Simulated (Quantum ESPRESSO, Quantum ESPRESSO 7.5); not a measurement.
# 2H-WS2, 1 layer: k-mesh convergence

Which setting serves for 2H-WS2, 1 layer? The runs below step through one kind of setting.

Main program and level: Quantum ESPRESSO 7.5; plane-wave DFT, PBE, GBRV ultrasoft pseudopotentials.

## Step 1: The starting structure

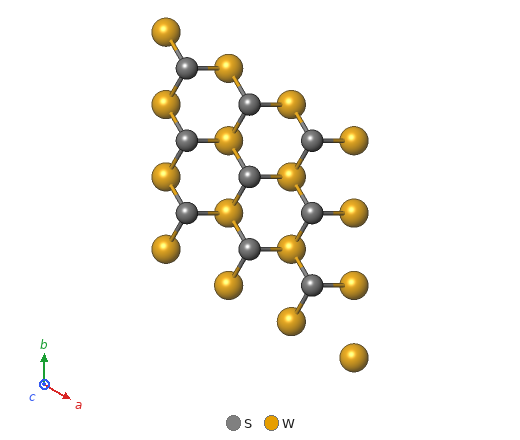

The cell as given, from above (sulfur grey, tungsten orange). 3×3×1 cells are drawn. Bonds to atoms that aren't drawn are left out. Some periodic images of atoms are drawn too.

The cell holds 3 atoms: 2 S and 1 W. Cell: a = 3.180 Å, b = 3.180 Å, c = 20.476 Å, α = 90.0°, β = 90.0°, γ = 120.0°. It derives from WS2. Vacuum lies along c.

## Step 2: SCF with pw.x: 23×23×1 points

The first run is the reference of the series.

Contents of c0.in:

```
&control
  prefix = 'c0'
  outdir = './out'
  pseudo_dir = './pseudo'
  calculation = 'scf'
  tprnfor = .true.
/
&system
  ibrav = 0
  nat = 3
  ntyp = 2
  ecutwfc = 40
  ecutrho = 200
  occupations = 'smearing'
  smearing = 'fd'
  degauss = 0.004
  assume_isolated = 'esm'
  esm_bc = 'bc1'
/
&electrons
  conv_thr = 1e-07
  mixing_beta = 0.4
  electron_maxstep = 120
  mixing_mode = 'local-TF'
/
ATOMIC_SPECIES
  S   32.0600  s_pbe_v1.4.uspp.F.UPF
  W   183.8400  w_pbe_v1.2.uspp.F.UPF
CELL_PARAMETERS angstrom
  3.18000000000000 0.00000000000000 0.00000000000000
  -1.59000000000000 2.75396078403451 0.00000000000000
  0.00000000000000 0.00000000000000 20.47562023241895
ATOMIC_POSITIONS crystal
  S   0.333333333333 0.666666666667 -0.084872159988
  W   0.000000000000 0.000000000000 0.000000000000
  S   0.333333333333 0.666666666667 0.084872159988
K_POINTS automatic
  23 23 1 0 0 0
```

Started as:

```bash
> OMP_NUM_THREADS=1 mpirun -n 4 pw.x -nk 4 -in c0.in > c0.out
```

The program printed:

```text
Program PWSCF v.7.5 starts
[citation notice left out]

     Parallel version (MPI & OpenMP), running on       4 processor cores
     Number of MPI processes:                 4
     Threads/MPI process:                     1

     MPI processes distributed on     1 nodes
[...]
Current dimensions of program PWSCF are:
     Max number of different atomic species (ntypx) = 10
     Max number of k-points (npk) =  40000
     Max angular momentum in pseudopotentials (lmaxx) =  4
     Message from routine setup:
     using ibrav=0 with symmetry is DISCOURAGED, use correct ibrav instead

     K-points division:     npool     =       4
     Subspace diagonalization in iterative solution of the eigenvalue problem:
     a serial algorithm will be used

     G-vector sticks info
     --------------------
     sticks:   dense  smooth     PW     G-vecs:    dense   smooth      PW
     Sum         499     397    121                57961    41207    7071

     Using Slab Decomposition

     bravais-lattice index     =            0
     lattice parameter (alat)  =       6.0093  a.u.
     unit-cell volume          =    1210.0924 (a.u.)^3
     number of atoms/cell      =            3
     number of atomic types    =            2
     number of electrons       =        26.00
     number of Kohn-Sham states=           17
     kinetic-energy cutoff     =      40.0000  Ry
     charge density cutoff     =     200.0000  Ry
     scf convergence threshold =      1.0E-07
     mixing beta               =       0.4000
     number of iterations used =            8  local-TF  mixing
     Exchange-correlation= SLA  PW   PBE  PBE
                           (   1   4   3   4   0   0   0)

     Effective Screening Medium Method
     =================================
     Boundary Conditions: Vacuum-Slab-Vacuum
     total charge in unit cell        =   0.0000
     grid points for fit at edges     =        4

     celldm(1)=   6.009329  celldm(2)=   0.000000  celldm(3)=   0.000000
     celldm(4)=   0.000000  celldm(5)=   0.000000  celldm(6)=   0.000000

     crystal axes: (cart. coord. in units of alat)
               a(1) = (   1.000000   0.000000   0.000000 )
               a(2) = (  -0.500000   0.866025   0.000000 )
               a(3) = (   0.000000   0.000000   6.438874 )

     reciprocal axes: (cart. coord. in units 2 pi/alat)
               b(1) = (  1.000000  0.577350 -0.000000 )
               b(2) = (  0.000000  1.154701  0.000000 )
               b(3) = (  0.000000 -0.000000  0.155307 )

     PseudoPot. # 1 for S  read from file:
     ./pseudo/s_pbe_v1.4.uspp.F.UPF
     Pseudo is Ultrasoft + core correction, Zval =  6.0
     Generated by new atomic code, or converted to UPF format
     Using radial grid of  907 points,  6 beta functions with:
                l(1) =   0
                l(2) =   0
                l(3) =   1
                l(4) =   1
                l(5) =   2
                l(6) =   2
     Q(r) pseudized with  8 coefficients,  rinner =    1.300   1.300   1.300
                                                       1.300   1.300

     PseudoPot. # 2 for W  read from file:
     ./pseudo/w_pbe_v1.2.uspp.F.UPF
     Pseudo is Ultrasoft + core correction, Zval = 14.0
     Generated by new atomic code, or converted to UPF format
     Using radial grid of  923 points,  8 beta functions with:
                l(1) =   0
                l(2) =   0
                l(3) =   0
                l(4) =   1
                l(5) =   1
                l(6) =   2
                l(7) =   2
                l(8) =   3
     Q(r) pseudized with  6 coefficients,  rinner =    1.350   1.350   1.350
                                                       1.350   1.350   1.350
                                                       1.350

     atomic species   valence    mass     pseudopotential
     S                 6.00    32.06000     S ( 1.00)
     W                14.00   183.84000     W ( 1.00)

     12 Sym. Ops. (no inversion) found

   Cartesian axes

     site n.     atom                  positions (alat units)
         1        S      tau(   1) = (  -0.0000000   0.5773503  -0.5464812  )
         2        W      tau(   2) = (   0.0000000   0.0000000   0.0000000  )
         3        S      tau(   3) = (  -0.0000000   0.5773503   0.5464812  )

     number of k points=    56  Fermi-Dirac smearing, width (Ry)=  0.0040
                       cart. coord. in units 2pi/alat
        k(    1) = (   0.0000000   0.0000000   0.0000000), wk =   0.0037807
        k(    2) = (   0.0000000   0.0502044   0.0000000), wk =   0.0226843
        k(    3) = (   0.0000000   0.1004087   0.0000000), wk =   0.0226843
        k(    4) = (   0.0000000   0.1506131   0.0000000), wk =   0.0226843
        k(    5) = (   0.0000000   0.2008175   0.0000000), wk =   0.0226843
        k(    6) = (   0.0000000   0.2510219   0.0000000), wk =   0.0226843
        k(    7) = (   0.0000000   0.3012262   0.0000000), wk =   0.0226843
        k(    8) = (   0.0000000   0.3514306   0.0000000), wk =   0.0226843
        k(    9) = (   0.0000000   0.4016350   0.0000000), wk =   0.0226843
        k(   10) = (   0.0000000   0.4518393   0.0000000), wk =   0.0226843
[...]
k(   56) = (   0.3043478   0.5773503   0.0000000), wk =   0.0226843

     Dense  grid:    57961 G-vectors     FFT dimensions: (  27,  27, 180)

     Smooth grid:    41207 G-vectors     FFT dimensions: (  25,  25, 160)

     Estimated max dynamical RAM per process >     150.13 MB

     Estimated total dynamical RAM >     558.07 MB

     Initial potential from superposition of free atoms

     starting charge      25.8996, renormalised to      26.0000

     negative rho (up, down):  6.619E-02 0.000E+00
     Starting wfcs are   21 randomized atomic wfcs

     total cpu time spent up to now is        3.2 secs

     per-process dynamical memory:    65.0 Mb

     Self-consistent Calculation

     iteration #  1     ecut=    40.00 Ry     beta= 0.40
     Davidson diagonalization with overlap
     ethr =  1.00E-02,  avg # of iterations =  2.0

     Threshold (ethr) on eigenvalues was too large:
     Diagonalizing with lowered threshold

     Davidson diagonalization with overlap
     ethr =  4.32E-04,  avg # of iterations =  6.2

     negative rho (up, down):  6.561E-02 0.000E+00

     total cpu time spent up to now is        7.6 secs

     total energy              =    -207.48419583 Ry
     estimated scf accuracy    <       0.10669236 Ry

     iteration #  2     ecut=    40.00 Ry     beta= 0.40
[...]
negative rho (up, down):  6.605E-02 0.000E+00

[...]
total energy              =    -207.47399215 Ry
     estimated scf accuracy    <       0.04429877 Ry

     iteration #  3     ecut=    40.00 Ry     beta= 0.40
[...]
negative rho (up, down):  6.943E-02 0.000E+00

[...]
total energy              =    -207.47205840 Ry
     estimated scf accuracy    <       0.01777081 Ry

     iteration #  4     ecut=    40.00 Ry     beta= 0.40
[...]
negative rho (up, down):  6.924E-02 0.000E+00

[...]
total energy              =    -207.47883951 Ry
     estimated scf accuracy    <       0.00291584 Ry

     iteration #  5     ecut=    40.00 Ry     beta= 0.40
[...]
negative rho (up, down):  6.850E-02 0.000E+00

[...]
total energy              =    -207.48189498 Ry
     estimated scf accuracy    <       0.00373095 Ry

     iteration #  6     ecut=    40.00 Ry     beta= 0.40
[...]
negative rho (up, down):  6.834E-02 0.000E+00

[...]
total energy              =    -207.48302118 Ry
     estimated scf accuracy    <       0.00150110 Ry

     iteration #  7     ecut=    40.00 Ry     beta= 0.40
[...]
negative rho (up, down):  6.822E-02 0.000E+00

[...]
total energy              =    -207.48293254 Ry
     estimated scf accuracy    <       0.00298818 Ry

     iteration #  8     ecut=    40.00 Ry     beta= 0.40
[...]
negative rho (up, down):  6.821E-02 0.000E+00

[...]
total energy              =    -207.48227477 Ry
     estimated scf accuracy    <       0.00154231 Ry

     iteration #  9     ecut=    40.00 Ry     beta= 0.40
[...]
negative rho (up, down):  6.837E-02 0.000E+00

[...]
total energy              =    -207.48263847 Ry
     estimated scf accuracy    <       0.00077196 Ry

     iteration # 10     ecut=    40.00 Ry     beta= 0.40
[...]
negative rho (up, down):  6.910E-02 0.000E+00

[...]
total energy              =    -207.48234487 Ry
     estimated scf accuracy    <       0.00022294 Ry

     iteration # 11     ecut=    40.00 Ry     beta= 0.40
[...]
negative rho (up, down):  6.889E-02 0.000E+00

[...]
total energy              =    -207.48243178 Ry
     estimated scf accuracy    <       0.00045233 Ry

     iteration # 12     ecut=    40.00 Ry     beta= 0.40
[...]
negative rho (up, down):  6.926E-02 0.000E+00

[...]
total energy              =    -207.48197867 Ry
     estimated scf accuracy    <       0.00031351 Ry

     iteration # 13     ecut=    40.00 Ry     beta= 0.40
[...]
negative rho (up, down):  6.903E-02 0.000E+00

[...]
total energy              =    -207.48207632 Ry
     estimated scf accuracy    <       0.00016801 Ry

     iteration # 14     ecut=    40.00 Ry     beta= 0.40
[...]
negative rho (up, down):  6.902E-02 0.000E+00

[...]
total energy              =    -207.48197540 Ry
     estimated scf accuracy    <       0.00003076 Ry

[...]
iteration # 19     ecut=    40.00 Ry     beta= 0.40
[...]
negative rho (up, down):  6.898E-02 0.000E+00

[...]
total energy              =    -207.48197331 Ry
     estimated scf accuracy    <       0.00000465 Ry

     iteration # 20     ecut=    40.00 Ry     beta= 0.40
[...]
negative rho (up, down):  6.898E-02 0.000E+00

[...]
total energy              =    -207.48197393 Ry
     estimated scf accuracy    <       0.00000428 Ry

     iteration # 21     ecut=    40.00 Ry     beta= 0.40
[...]
negative rho (up, down):  6.897E-02 0.000E+00

[...]
total energy              =    -207.48197394 Ry
     estimated scf accuracy    <       0.00000486 Ry

     iteration # 22     ecut=    40.00 Ry     beta= 0.40
[...]
negative rho (up, down):  6.897E-02 0.000E+00

[...]
total energy              =    -207.48197608 Ry
     estimated scf accuracy    <       0.00000149 Ry

     iteration # 23     ecut=    40.00 Ry     beta= 0.40
[...]
negative rho (up, down):  6.896E-02 0.000E+00

[...]
total energy              =    -207.48197345 Ry
     estimated scf accuracy    <       0.00000048 Ry

     iteration # 24     ecut=    40.00 Ry     beta= 0.40
[...]
negative rho (up, down):  6.896E-02 0.000E+00

[...]
total energy              =    -207.48197399 Ry
     estimated scf accuracy    <       0.00000011 Ry

     iteration # 25     ecut=    40.00 Ry     beta= 0.40
[...]
negative rho (up, down):  6.896E-02 0.000E+00

[...]
total energy              =    -207.48197272 Ry
     estimated scf accuracy    <       0.00000020 Ry

     iteration # 26     ecut=    40.00 Ry     beta= 0.40
[...]
negative rho (up, down):  6.897E-02 0.000E+00

[...]
End of self-consistent calculation

          k = 0.0000 0.0000 0.0000 (  5081 PWs)   bands (ev):

   -79.8473 -44.0187 -43.8290 -43.8290 -19.7782 -18.6914 -11.7064  -8.0784
    -7.5674  -7.5674  -6.5024  -6.5024  -6.2310  -3.0394  -3.0393  -2.8077
    -2.8077

          k = 0.0000 0.0502 0.0000 (  5095 PWs)   bands (ev):

   -79.8470 -44.0180 -43.8348 -43.8306 -19.7488 -18.6759 -11.6661  -8.1161
    -7.6585  -7.5384  -6.5537  -6.5316  -6.2294  -3.1374  -3.0625  -2.8489
    -2.7605

          k = 0.0000 0.1004 0.0000 (  5109 PWs)   bands (ev):

   -79.8461 -44.0151 -43.8521 -43.8346 -19.6617 -18.6300 -11.5472  -8.2248
    -7.9128  -7.4537  -6.6953  -6.6281  -6.2313  -3.3739  -3.1249  -2.9346
    -2.6322

          k = 0.0000 0.1506 0.0000 (  5143 PWs)   bands (ev):

   -79.8448 -44.0109 -43.8792 -43.8411 -19.5201 -18.5554 -11.3576  -8.3953
    -8.2858  -7.3208  -6.8989  -6.8029  -6.2569  -3.6428  -3.2081  -2.9901
    -2.4551

          k = 0.0000 0.2008 0.0000 (  5155 PWs)   bands (ev):

   -79.8430 -44.0051 -43.9136 -43.8494 -19.3295 -18.4551 -11.1122  -8.7274
    -8.6218  -7.1529  -7.1340  -7.0425  -6.3337  -3.8491  -3.2864  -2.9657
    -2.2639

          k = 0.0000 0.2510 0.0000 (  5145 PWs)   bands (ev):

   -79.8410 -43.9983 -43.9528 -43.8588 -19.0977 -18.3337 -10.8398  -9.1899
    -8.9021  -7.3756  -7.3044  -6.9685  -6.4735  -3.9290  -3.3325  -2.8586
    -2.0855

[...]
the Fermi energy is    -4.8772 ev

!    total energy              =    -207.48196870 Ry
     estimated scf accuracy    <       0.00000003 Ry
     smearing contrib. (-TS)   =      -0.00000001 Ry
     internal energy E=F+TS    =    -207.48196868 Ry

     The total energy is F=E-TS. E is the sum of the following terms:
     one-electron contribution =     726.27911088 Ry
     hartree contribution      =    -368.24350029 Ry
     xc contribution           =     -57.92878499 Ry
     ewald contribution        =    -507.58879429 Ry

     convergence has been achieved in  26 iterations

     negative rho (up, down):  6.897E-02 0.000E+00

     Forces acting on atoms (cartesian axes, Ry/au):

     atom    1 type  1   force =     0.00000000    0.00000000    0.09939093
     atom    2 type  2   force =     0.00000000    0.00000000    0.00000000
     atom    3 type  1   force =     0.00000000    0.00000000   -0.09939093

     Total force =     0.140560     Total SCF correction =     0.000309

[...]
=------------------------------------------------------------------------------=
   JOB DONE.
=------------------------------------------------------------------------------=
[...]
```

It took 69 s on 4 MPI ranks of Intel Xeon Platinum 8488C (Sapphire Rapids), shared host; peak memory 0.76 GiB.

Numbers from this step:

* free energy: -2822.9360 eV
* Fermi energy: -4.877 eV
* valence top, on the run's zero: -5.569 eV
* conduction bottom, on the run's zero: -4.127 eV
* gap by band count: 1.443 eV
* vacuum line at the lower end of the cell, over the valence top: 5.569 eV
* vacuum line at the upper end of the cell, over the valence top: 5.569 eV

Electrostatic potential energy of an electron; zero at the highest filled level of the SCF mesh. Potential energy, planar mean against z:

| z (Å) | potential energy, planar mean (eV) |
| --- | --- |
| -10 | 5.57 |
| -8 | 5.57 |
| -6 | 5.57 |
| -4 | 5.53 |
| -2 | -9.99 |
| 0 | -12.1 |
| 2 | -9.99 |
| 4 | 5.53 |
| 6 | 5.57 |
| 8 | 5.57 |
| 10 | 5.57 |

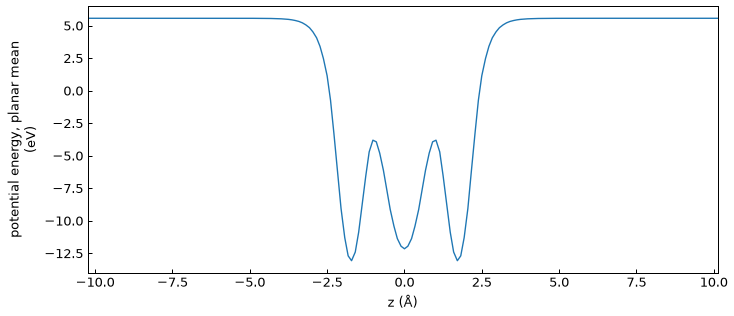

Potential energy, planar mean against z.

The program's own clock; routines nest. Time by routine:

| routine | wall time (s) | calls |
| --- | --- | --- |
| PWSCF | 67.87 | 1 |
| electrons | 63.94 | 1 |
| c_bands | 41.42 | 27 |
| cegterg | 31.84 | 378 |
| h_psi | 23.76 | 1884 |
| vloc_psi | 18.8 | 1884 |
| fftw | 17.41 | 43762 |
| sum_band | 10.86 | 27 |
| mix_rho | 5.6 | 27 |
| newd | 4.82 | 27 |
| calbec | 3.47 | 2318 |
| init_run | 2.95 | 1 |
| h_psi:calbec | 2.6 | 1884 |
| ffts | 2.31 | 2883 |

The vacuum levels are read from the outermost 0.7 Å of the cell on either side.

The run needed 26 iterations to bring the estimated error under 1e-07 Ry; the largest force on any atom, held or free, is 2.56 eV/Å, so this geometry is far from relaxed and its levels are not those of the real material.

Inside the slab this potential holds the local part of the pseudopotentials, which can be repulsive at the nuclei; only its value in the vacuum has a meaning of its own.

## Step 3: SCF with pw.x: 17×17×1 points

c1.in is the input of step 2 with these lines changed:

```diff
@@ -1,3 +1,3 @@
 &control
-  prefix = 'c0'
+  prefix = 'c1'
   outdir = './out'
@@ -37,2 +37,2 @@
 K_POINTS automatic
-  23 23 1 0 0 0
+  17 17 1 0 0 0
```

Started as:

```bash
> OMP_NUM_THREADS=1 mpirun -n 4 pw.x -nk 4 -in c1.in > c1.out
```

The program printed:

```text
[banner, memory and clock lines left out]
Program PWSCF v.7.5 starts
[...]
Message from routine setup:
[...]
number of electrons       =        26.00
     number of Kohn-Sham states=           17
     kinetic-energy cutoff     =      40.0000  Ry
     charge density cutoff     =     200.0000  Ry
[...]
number of k points=    33  Fermi-Dirac smearing, width (Ry)=  0.0040
[...]
Dense  grid:    57961 G-vectors     FFT dimensions: (  27,  27, 180)
[...]
negative rho (up, down):  6.619E-02 0.000E+00
     Starting wfcs are   21 randomized atomic wfcs
[...]
negative rho (up, down):  6.562E-02 0.000E+00
[...]
estimated scf accuracy    <       0.10647840 Ry
[...]
negative rho (up, down):  6.606E-02 0.000E+00
[...]
estimated scf accuracy    <       0.04434338 Ry
[...]
negative rho (up, down):  6.944E-02 0.000E+00
[...]
estimated scf accuracy    <       0.01785375 Ry
[...]
negative rho (up, down):  6.925E-02 0.000E+00
[...]
estimated scf accuracy    <       0.00292717 Ry
[...]
negative rho (up, down):  6.852E-02 0.000E+00
[...]
estimated scf accuracy    <       0.00381532 Ry
[...]
negative rho (up, down):  6.831E-02 0.000E+00
[...]
estimated scf accuracy    <       0.00169934 Ry
[...]
negative rho (up, down):  6.817E-02 0.000E+00
[...]
estimated scf accuracy    <       0.00315130 Ry
[...]
negative rho (up, down):  6.828E-02 0.000E+00
[...]
estimated scf accuracy    <       0.00166595 Ry
[...]
negative rho (up, down):  6.839E-02 0.000E+00
[...]
estimated scf accuracy    <       0.00038445 Ry
[...]
negative rho (up, down):  6.884E-02 0.000E+00
[...]
estimated scf accuracy    <       0.00056715 Ry
[...]
negative rho (up, down):  6.862E-02 0.000E+00
[...]
estimated scf accuracy    <       0.00016260 Ry
[...]
negative rho (up, down):  6.933E-02 0.000E+00
[...]
estimated scf accuracy    <       0.00083604 Ry
[...]
negative rho (up, down):  6.914E-02 0.000E+00
[...]
estimated scf accuracy    <       0.00033484 Ry
[...]
negative rho (up, down):  6.909E-02 0.000E+00
[...]
estimated scf accuracy    <       0.00010185 Ry
[...]
negative rho (up, down):  6.906E-02 0.000E+00
[...]
estimated scf accuracy    <       0.00004627 Ry
[...]
negative rho (up, down):  6.895E-02 0.000E+00
[...]
estimated scf accuracy    <       0.00001932 Ry
[...]
negative rho (up, down):  6.896E-02 0.000E+00
[...]
estimated scf accuracy    <       0.00000033 Ry
[...]
negative rho (up, down):  6.896E-02 0.000E+00
[...]
estimated scf accuracy    <       0.00000031 Ry
[...]
negative rho (up, down):  6.897E-02 0.000E+00
[...]
estimated scf accuracy    <       0.00000018 Ry
[...]
negative rho (up, down):  6.897E-02 0.000E+00
[...]
estimated scf accuracy    <       0.00000016 Ry
[...]
negative rho (up, down):  6.897E-02 0.000E+00
[...]
the Fermi energy is    -4.8761 ev
!    total energy              =    -207.48196889 Ry
     estimated scf accuracy    <       0.00000002 Ry
     smearing contrib. (-TS)   =      -0.00000001 Ry
     internal energy E=F+TS    =    -207.48196888 Ry
[...]
one-electron contribution =     726.27350642 Ry
     hartree contribution      =    -368.23791717 Ry
     xc contribution           =     -57.92876383 Ry
     ewald contribution        =    -507.58879429 Ry
     convergence has been achieved in  21 iterations
     negative rho (up, down):  6.897E-02 0.000E+00
[...]
Total force =     0.140962     Total SCF correction =     0.000289
[...]
```

Wall time 44 s (4 MPI ranks); peak memory 0.73 GiB.

Numbers from this step:

* Fermi energy: -4.876 eV
* valence top, on the run's zero: -5.585 eV
* conduction bottom, on the run's zero: -4.120 eV
* gap by band count: 1.465 eV
* vacuum line at the lower end of the cell, over the valence top: 5.585 eV
* vacuum line at the upper end of the cell, over the valence top: 5.585 eV

The program's own clock; routines nest. Time by routine:

| routine | wall time (s) | calls |
| --- | --- | --- |
| PWSCF | 43.69 | 1 |
| electrons | 39.91 | 1 |
| c_bands | 23.8 | 22 |
| cegterg | 18.94 | 198 |
| h_psi | 14.01 | 1148 |
| vloc_psi | 10.97 | 1148 |
| fftw | 9.96 | 25308 |
| sum_band | 6.67 | 22 |
| mix_rho | 4.58 | 22 |
| newd | 4.01 | 22 |
| init_run | 3.07 | 1 |
| calbec | 2.07 | 1382 |
| ffts | 2.03 | 2276 |
| h_psi:calbec | 1.6 | 1148 |

Counted from each run's own zero (the valence top), the vacuum level differs from the first run's by +16 meV.

[end of part 1 of 2]

[Logs are printed without paths, hosts, clocks, repeated set-up lines and the standing remarks that a program may print on its own settings, such as how far it seeks lower states.]

[Hosts, paths, dates, database ids (printed as entryN), source tags and the programs' standing remarks are cut or masked in the printed files.]

[Maps of the electrostatic potential energy from the unnamed code leave out the sawtooth potential of an applied field or a dipole correction, so their vacuum need not be flat; planar profiles and work functions include it.]
